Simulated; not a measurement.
## WS2 monolayer (1T) under uniaxial strain along a, the zigzag direction, with the width clamped

Wanted: the shifts of the zone-centre modes of WS2 monolayer (1T) with strain.

Program: an electronic-structure code. Level of theory: DFT PBEsol, scalar-relativistic, plane waves, PAW; PAW set soft_1. Results are calculated unless marked as measured.

### Step 1. The structure

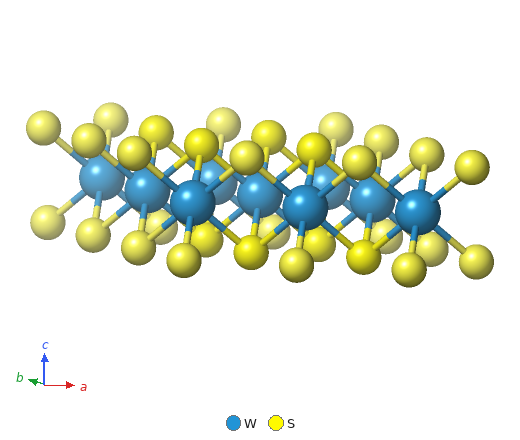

The starting structure, seen slightly off an axis (tungsten blue, sulfur yellow). 2×2×1 cells are drawn. Some periodic images of atoms are drawn too.

The cell holds 3 atoms: 1 W and 2 S. Its edges and angles: a = 3.170 Å, b = 3.170 Å, c = 29.504 Å, α = 90.0°, β = 90.0°, γ = 120.0°. Vacuum lies along c. The height across the vacuum is the one that the program set for its solve, not the one typed.

### Step 2. A rough relaxation first

A rough relaxation comes first, because large forces or stress need no tight tolerances yet. The program lengthens the typed cell of 20.0 Å along the normal to 29.5 Å, as its cut-off of the electrostatics needs, and moves no atom.

The input, input.yaml:

```yaml
crystal:
  lattice:
    - [3.17, 0.0, 0.0]
    - [-1.585, 2.7453, 0.0]
    - [0.0, 0.0, 20.0]
  atoms:
    - { symbol: W, position: [0.0, 0.0, 0.5] }
    - { symbol: S, position: [0.333333, 0.666667, 0.5713] }
    - { symbol: S, position: [0.666667, 0.333333, 0.4287] }
  periodic: [true, true, false]
kpoints:
  mp_grid: { grid: [9, 9, 1] }
hamiltonian:
  xc: pbesol
  pseudopotentials: { kind: paw, paw: { folder: soft_1 }, xc_functional: pbe }
scf:
  occupations: { method: gaussian, width: 0.1 }
output:
  forces: true
  stress: true
  eigenvalues: true
relax:
  adjacent_minimum: "off"
  f_tol: 0.05
  max_steps: 80
  cell: { stress_2d_tol: 0.02 }
```

Command:

```bash
> dft run input.yaml --threads 4 --pin off --max-ram 16384MiB --backend cpu --events-out ev --progress --plain --runs-dir out
```

Numbers of over 12 decimals in the logs are rounded to 6 here.

The program printed:

```text
[...]
F+E_penalty+E_count = -12029.16153148 eV   max|allowed force component| = 2.243e-3 eV/Å   (the final SCF, on the basis selected at the relaxed cell)
  cell:  # Å, volume = 252.9721 Å³
    - [3.146520, 0.0, 0]
    - [-1.573260, 2.724967, 0]
    - [0, 0, 29.504]
  atoms:
    - { symbol: W, position: [0, 0, 0.338937] }
    - { symbol: S, position: [0.333333, 0.666667, 0.392775] }
    - { symbol: S, position: [0.666667, 0.333333, 0.285099] }
[key lines of the parts left out:]
SCF converged after 6 iterations
Free energy (F): -12029.161531 eV
Fermi energy:    -4.985531 eV
P = ½ c Tr σ = 0.0013 N/m
```

The job ended after 6.9 s (4 threads of Arm Neoverse V1, shared host; peak memory 0.53 GiB).

Relaxation path:

| step | energy less that of the first step (eV) | largest force component (eV/Å) | volume (Å³) |
| --- | --- | --- | --- |
| 1 | 0.0000 | 2.8510 | 256.76 |
| 2 | -0.4032 | 0.4223 | 254.18 |
| 3 | -0.4143 | 0.0569 | 253.66 |
| 4 | -0.4146 | 0.0021 | 252.97 |
| 5* | -0.4144 | 0.0022 | 252.97 |

Relaxation steps marked * repeat the geometry before them on a plane-wave basis chosen anew for their cell, so energy and pressure can jump there.

The run keeps the 12 symmetry operations that it works with, so distortions that break them were not tested.

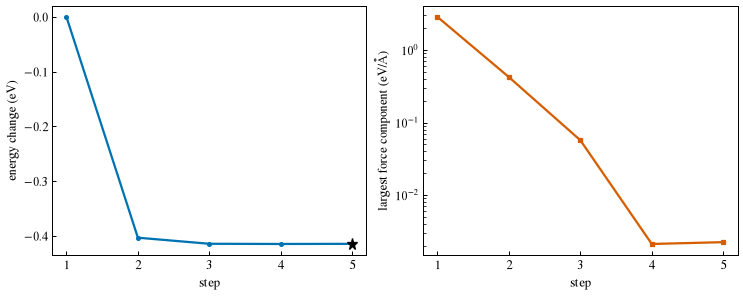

Energy and largest force along the relaxation. Stars mark steps on a basis chosen anew.

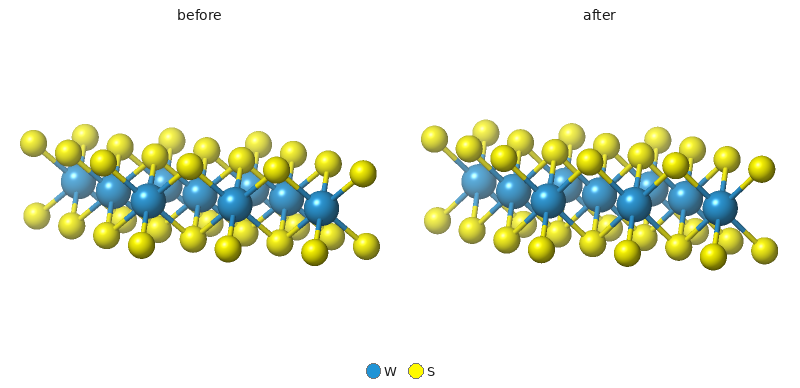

The structure before and after the relaxation, drawn at the same scale.

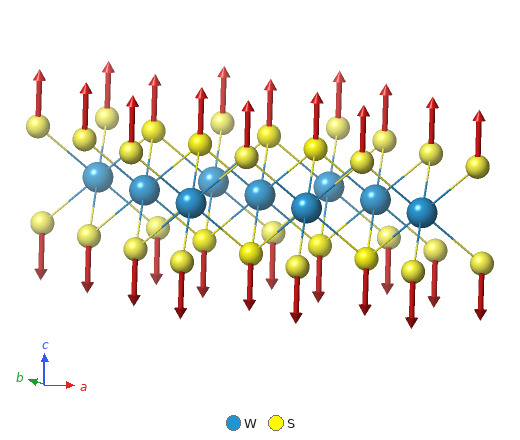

Displacements in the relaxation, exaggerated, measured against the changing cell; the longest in the cell stands for 0.16 Å. 2×2×1 cells are drawn. Some periodic images of atoms are drawn too.

| cell as run | before | after | change |
| --- | --- | --- | --- |
| a (Å) | 3.170 | 3.147 | -0.7 % |
| b (Å) | 3.170 | 3.147 | -0.7 % |

The atoms that moved most (Å, along periodic axes as changes of fractional coordinates times the final cell, across vacuum about the mean position):

| atom | dx | dy | dz | length |
| --- | --- | --- | --- | --- |
| S3 | 0.000 | 0.000 | -0.162 | 0.162 |
| S2 | 0.000 | 0.000 | 0.162 | 0.162 |

Final coordinates:

```xyz
3
Lattice="3.1465 0.0000 0.0000 -1.5733 2.7250 0.0000 0.0000 0.0000 29.5040" Properties=species:S:1:pos:R:3
W     0.0000    0.0000   10.0000
S     0.0000    1.8166   11.5884
S     1.5733    0.9083    8.4116
```

Numbers from this step:

* gap on the k-mesh: 0 eV
* area per atom: 2.858 Å²

The relaxation ends with a largest force component of 0.0022 eV/Å.

### Step 3. Bringing the structure to rest

The cell and atoms are relaxed, since residual forces and stress would shift the frequencies.

input.yaml, the sections that differ from step 2:

```yaml
crystal:
  lattice:
    - [3.1465204505, 0.0, 0.0]
    - [-1.5732602253, 2.7249666437, 0.0]
    - [0.0, 0.0, 29.504]
  atoms:
    - { symbol: W, position: [0.0, 0.0, 0.3389370933] }
    - { symbol: S, position: [0.3333333333, 0.6666666667, 0.3927749123] }
    - { symbol: S, position: [0.6666666667, 0.3333333333, 0.2850992742] }
  periodic: [true, true, false]
kpoints:
  mp_grid: { grid: [15, 15, 1] }
relax:
  adjacent_minimum: "off"
  f_tol: 0.005
  max_steps: 80
  cell: { stress_2d_tol: 0.02 }
# hamiltonian, scf, output: as in step 2
```

The program printed:

```text
[...]
Crystal: 3 atoms, lattice volume = 252.972 Å³
Basis set: ecut = 420 eV, 4923 PW (Γ), exchange–correlation on 48×48×400 points (8 copies of the dense FFT grid, shifted against one another)
Bands: 17, of which v1, the nominal top of the filled ones, is band 13 counted from 1 (12 counted from 0)
Symmetry: 12 space group operations
[...]
k-points: 27 of 225
[...]
--- Relaxed structure (3 steps of the walk, 3 accepted, 1 SCFs on fresh bases) ---
[...]
cell:  # Å, volume = 252.8709 Å³
    - [3.145891, 2.8861842973741454e-11, 0]
    - [-1.572945, 2.724421, 0]
    - [0, 0, 29.504]
  atoms:
    - { symbol: W, position: [0, 0, 0.338937] }
    - { symbol: S, position: [0.333333, 0.666667, 0.392828] }
    - { symbol: S, position: [0.666667, 0.333333, 0.285046] }
[key lines of the parts left out:]
SCF converged after 8 iterations
Free energy (F): -12029.159897 eV
Fermi energy:    -4.872670 eV
P = ½ c Tr σ = -0.0041 N/m
```

The job ended after 9.7 s (4 threads; peak memory 0.58 GiB; 37 s of CPU time).

Little changed from the start: no atom moved by 0.005 Å and no cell edge by 0.1 %.

This step gave:

```
area per atom : 2.857 Å²
```

### Step 4. Tight relaxation

Phonons need small forces and stress, so the relaxation is finished with tight tolerances on 15×15×1 k points.

The input, input.yaml:

```yaml
crystal:
  lattice:
    - [3.1458908986, 0.0, 0.0]
    - [-1.5729454493, 2.7244214357, 0.0]
    - [0.0, 0.0, 29.504]
  atoms:
    - { symbol: W, position: [0.0, 0.0, 0.3389370933] }
    - { symbol: S, position: [0.3333333333, 0.6666666667, 0.3928278806] }
    - { symbol: S, position: [0.6666666667, 0.3333333333, 0.2850463059] }
  periodic: [true, true, false]
kpoints:
  mp_grid: { grid: [15, 15, 1] }
hamiltonian:
  xc: pbesol
  pseudopotentials: { kind: paw, paw: { folder: soft_1 }, xc_functional: pbe }
scf:
  occupations: { method: methfessel_paxton, width: 0.2 }
output:
  forces: true
  stress: true
  eigenvalues: true
  write_density: true
  write_potential: true
  elf: true
  volumetric_format: npy
relax:
  adjacent_minimum: "off"
  f_tol: 0.001
  max_steps: 60
  cell: { stress_2d_tol: 0.002 }
```

The program printed:

```text
[...]
Crystal: 3 atoms, lattice volume = 252.871 Å³
Basis set: ecut = 420 eV, 4923 PW (Γ), exchange–correlation on 48×48×400 points (8 copies of the dense FFT grid, shifted against one another)
Bands: 17, of which v1, the nominal top of the filled ones, is band 13 counted from 1 (12 counted from 0)
Symmetry: 12 space group operations
[...]
k-points: 27 of 225
[...]
k-point 26: bands = [... 9 lower, -9.1359, -9.1359, -9.0833, -4.2941, -4.2941, -3.8375, -1.1468, -1.1468]
--- Relaxed structure (3 steps of the walk, 3 accepted, 1 SCFs on fresh bases) ---
[...]
cell:  # Å, volume = 252.6218 Å³
    - [3.144341, 0.0, 0]
    - [-1.572171, 2.723079, 0]
    - [0, 0, 29.504]
  atoms:
    - { symbol: W, position: [0, 0, 0.338937] }
    - { symbol: S, position: [0.333333, 0.666667, 0.392865] }
    - { symbol: S, position: [0.666667, 0.333333, 0.285009] }
[key lines of the parts left out:]
SCF converged after 9 iterations
Free energy (F): -12029.156638 eV
Fermi energy:    -4.869871 eV
P = ½ c Tr σ = 0.0001 N/m
```

It took 11 s on 4 threads; peak memory 0.59 GiB.

Little changed from the start: no atom moved by 0.005 Å and no cell edge by 0.1 %.

This step gave:

```yaml
area_per_atom: 2.854 Å²
```

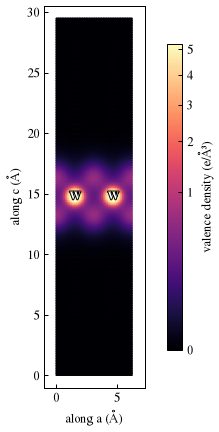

Valence density in the ac plane at fractional y = 0.000, with atoms of W within 0.2 Å of it. It is the smooth field of the valence electrons, not physical close to the nuclei. The map starts off the cell's origin, so that atoms lie inside it. The colour scale is stretched toward low values.

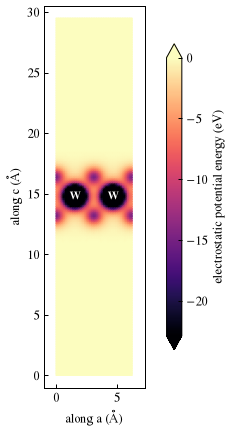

Electrostatic potential energy in the ac plane at fractional y = 0.000, with atoms of W within 0.2 Å of it. With pseudopotentials it is smooth inside the atoms' cores, unlike the true potential. The map starts off the cell's origin, so that atoms lie inside it.

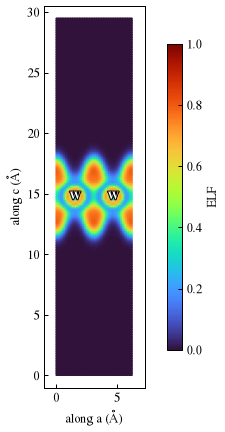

ELF in the ac plane at fractional y = 0.000, with atoms of W within 0.2 Å of it. It is the smooth field of the valence electrons, not physical close to the nuclei. The map starts off the cell's origin, so that atoms lie inside it.

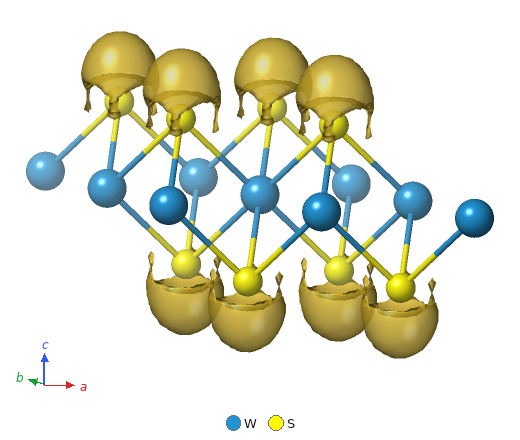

Surface of ELF = 0.85. 2×2×1 cells are drawn.

The largest force component left is 0.071 meV/Å, within the tolerances set.

### Step 5. Zone-centre response at rest

The force constants come from the linear response of the density to a displacement.

The modes at rest are the reference of the series.

input.yaml, the sections that differ from step 4:

```yaml
crystal:
  lattice:
    - [3.144341319, 0.0, 0.0]
    - [-1.5721706595, 2.7230794605, 0.0]
    - [0.0, 0.0, 29.504]
  atoms:
    - { symbol: W, position: [0.0, 0.0, 0.3389370933] }
    - { symbol: S, position: [0.3333333333, 0.6666666667, 0.3928648572] }
    - { symbol: S, position: [0.6666666667, 0.3333333333, 0.2850093294] }
  periodic: [true, true, false]
output:
  eigenvalues: true
phonons:
  method: dfpt
# kpoints, hamiltonian, scf: as in step 4
# relax: removed
```

The program printed:

```text
Warning: crystal.symmetry: narrowed to the stabiliser of the run's FFT grids — unitary ops 12 → 6. A phonons.method: dfpt run fills in the rows of the dynamical matrix that it does not solve by its symmetry operations, which is exact only for operations that map its FFT grids onto themselves: filled in by any other, the frequencies could depend on the order in which like atoms are typed, or, by more than the grids' own error, on where the crystal sits among the grids' points. Excluded: 6 operations. The run can therefore solve more perturbations, solve them on more k-points, or both, and cost more. [rest of the remark cut]
[...]
Crystal: 3 atoms, lattice volume = 252.622 Å³
Basis set: ecut = 420 eV, 4923 PW (Γ), exchange–correlation on 48×48×400 points (8 copies of the dense FFT grid, shifted against one another)
Bands: 17, of which v1, the nominal top of the filled ones, is band 13 counted from 1 (12 counted from 0)
Symmetry: 12 space group operations
k-points: 64 of 225 (irreducible under 2 space group operations, time reversal used)
[...]
SCF iter   1: F=—  HF=-12029.578995 eV  |F-HF|=—  |Δ(HF+E_count)|=         —  Δρ=2.03e-2  dr2=1.23e0  ethr=3.10e-3  ⟨swp⟩=16.3  Hψ=11996  notcnv=0
[...]
SCF iter  11: F=-12029.156638 eV  HF=-12029.156638 eV  |F-HF|=3.09e-11  |Δ(HF+E_count)|=  2.35e-10  S|Δr|=    0.00e0  Δρ=9.72e-9  dr2=4.55e-13  ethr=1.00e-12  ⟨swp⟩=16.3  Hψ=10105  notcnv=0
SCF 1 converged in 11 iterations: F = -12029.156638 eV  dr2 = 4.55e-13
[...]
DFPT response loops at Γ: preconditioner auto → none (partly filled bands, converged f_vac=0.761); β = 0.50; Broyden in place of MSR1
SCF converged after 11 iterations
[...]
Free energy (F): -12029.156638 eV
[...]
Internal energy: -12029.154765 eV  (E = F + TS)
E sigma→0 (E₀):  -12029.156170 eV
Entropy (-TS):   -0.001873 eV (-0.624 meV/atom)
Fermi energy:    -4.869870 eV
[...]
--- Band table (eV; the first three rows and the last of 64) ---
  k-point 0: bands = [... 9 lower, -8.2947, -6.0076, -5.6839, -5.6839, -5.2388, -5.2388, -1.3869, -1.3869]
  k-point 1: bands = [... 9 lower, -7.9964, -6.3946, -6.1030, -5.9388, -4.9511, -4.8287, -1.6505, -1.4198]
  k-point 2: bands = [... 9 lower, -7.8023, -7.3262, -6.6036, -6.0301, -4.7011, -4.3532, -2.0911, -1.4610]
  k-point 63: bands = [... 9 lower, -9.5641, -9.2192, -8.1073, -5.2498, -4.6139, -2.5295, -2.4292, -0.2510]
--- Phonons (Γ-DFPT): 6 representative perturbations + reference, on 64 of 225 k-points (Σ response iterations 32) ---
  ASR residual: 1.748e-5 → 0.000e0 eV/Å²; symmetrization residual: 1.587e-5 eV/Å²
  The last average, over the group as it would stand without the narrowing to the FFT grids, took up to 1.458e-6 eV/Å² of the zone centre's force constants
  ASR residual per site (eV/Å²): 1.75e-5 1.55e-5 1.43e-5
  Γ frequencies (cm⁻¹): 0.00 0.00 0.00 218.98 218.98 272.87 272.87 368.42 386.47
  non-analytic LO–TO correction: not included (Born effective charges unavailable; polar crystals: no LO–TO splitting at Γ)
```

It took 62 s on 4 threads; peak memory 1.2 GiB.

In the SCF lines HF is the Harris–Foulkes energy and dr2 the Hartree energy of the density residual, in eV; the loop may stop once dr2 is under the threshold and the program's other checks hold. Hψ counts applications of the Hamiltonian.

This step gave:

* sum-rule residual before enforcement: 1.75e-5 eV/Å²
* point group: -3m
* highest optical mode at the zone centre (no LO-TO term): 386.5 cm⁻¹
* lowest optical zone-centre mode: 219.0 cm⁻¹

Patterns of degenerate modes are one choice out of their space. The modes at Γ (shares of kinetic energy by element, %):

| mode | frequency (cm⁻¹) | symmetry | W % | S % |
| --- | --- | --- | --- | --- |
| 1 | 0.0 | acoustic | 74 | 26 |
| 2 | 0.0 | acoustic | 74 | 26 |
| 3 | 0.0 | acoustic | 74 | 26 |
| 4 | 219.0 | Eu | 26 | 74 |
| 5 | 219.0 | Eu | 26 | 74 |
| 6 | 272.9 | Eg | 0 | 100 |
| 7 | 272.9 | Eg | 0 | 100 |
| 8 | 368.4 | A1g | 0 | 100 |
| 9 | 386.5 | A2u | 26 | 74 |

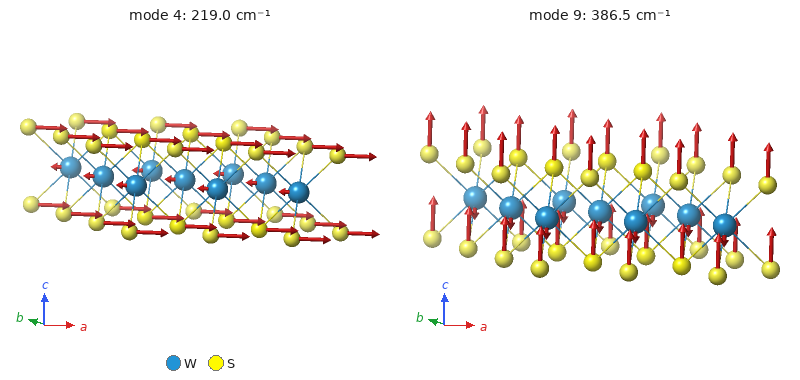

Displacement patterns of modes 4 and 9 at Γ; arrows are exaggerated. 2×2×1 cells are drawn. Some periodic images of atoms are drawn too.

Before it was imposed, the acoustic sum rule was missed by 1.7e-5 eV/Å². Small misses are needed for a sound result but don't prove that mesh and cutoff are converged. The lowest optical mode is real, 219 cm⁻¹.

### Step 6. Relaxation of a member: uniaxial strain of +5 % along a, the zigzag direction, with the width clamped

The cell takes a uniaxial strain of +5 % along a, the zigzag direction, with the width clamped. The cell is held, and the atoms relax in it.

input.yaml, the sections that differ from step 5:

```yaml
crystal:
  lattice:
    - [3.301558385, 0.0, 0.0]
    - [-1.6507791925, 2.7230794605, 0.0]
    - [0.0, 0.0, 29.504]
  atoms:
    - { symbol: W, position: [0.0, 0.0, 0.3389370933] }
    - { symbol: S, position: [0.3381159644, 0.6762319287, 0.3916432623] }
    - { symbol: S, position: [0.6618840356, 0.3237680713, 0.2862309243] }
  periodic: [true, true, false]
output:
  forces: true
  stress: true
  eigenvalues: true
relax:
  adjacent_minimum: "off"
  f_tol: 0.001
  max_steps: 60
# kpoints, hamiltonian, scf: as in step 5
# phonons: removed
```

The program printed:

```text
[...]
--- Relaxed structure (5 steps of the walk, 5 accepted, 0 SCFs on fresh bases) ---
  F+E_penalty+E_count = -12029.09351579 eV   max|allowed force component| = 3.125e-4 eV/Å
  cell:  # Å, volume = 265.2529 Å³
    - [3.301558385, 0.0, 0.0]
    - [-1.6507791925, 2.7230794605, 0.0]
    - [0.0, 0.0, 29.504]
  atoms:
    - { symbol: W, position: [0.0, 0.0, 0.3389370933] }
    - { symbol: S, position: [0.339191, 0.678383, 0.391350] }
    - { symbol: S, position: [0.660809, 0.321617, 0.286524] }
[key lines of the parts left out:]
SCF converged after 4 iterations
Free energy (F): -12029.093516 eV
Fermi energy:    -4.901410 eV
P = ½ c Tr σ = -2.0915 N/m
```

Wall time 22 s (4 threads); peak memory 0.69 GiB.

Step by step:

| step | energy less that of the first step (eV) | largest force component (eV/Å) |
| --- | --- | --- |
| 1 | 0.0000 | 0.1354 |
| 2 | -0.0013 | 0.0532 |
| 3 | -0.0015 | 0.0022 |
| 4 | -0.0015 | 0.0023 |
| 5 | -0.0015 | 0.0003 |

Forces are held to the 4 operations that the run works with; a distortion that breaks them can't arise in this run.

The atoms that moved most (Å):

| atom | dx | dy | dz | length |
| --- | --- | --- | --- | --- |
| S2 | 0.000 | 0.006 | -0.009 | 0.010 |
| S3 | 0.000 | -0.006 | 0.009 | 0.010 |

The relaxed structure:

```xyz
3
Lattice="3.3016 0.0000 0.0000 -1.6508 2.7231 0.0000 0.0000 0.0000 29.5040" Properties=species:S:1:pos:R:3
W     0.0000    0.0000   10.0000
S     0.0000    1.8473   11.5464
S     1.6508    0.8758    8.4536
```

Numbers from this step:

```yaml
area_per_atom: 2.997 Å²
```

The largest force component left is 0.31 meV/Å.

[end of part 1 of 2]

[Logs are printed without paths, hosts, clocks, repeated set-up lines and the standing remarks that a program may print on its own settings, such as how far it seeks lower states.]

[Hosts, paths, dates, database ids (printed as entryN), source tags and the programs' standing remarks are cut or masked in the printed files.]
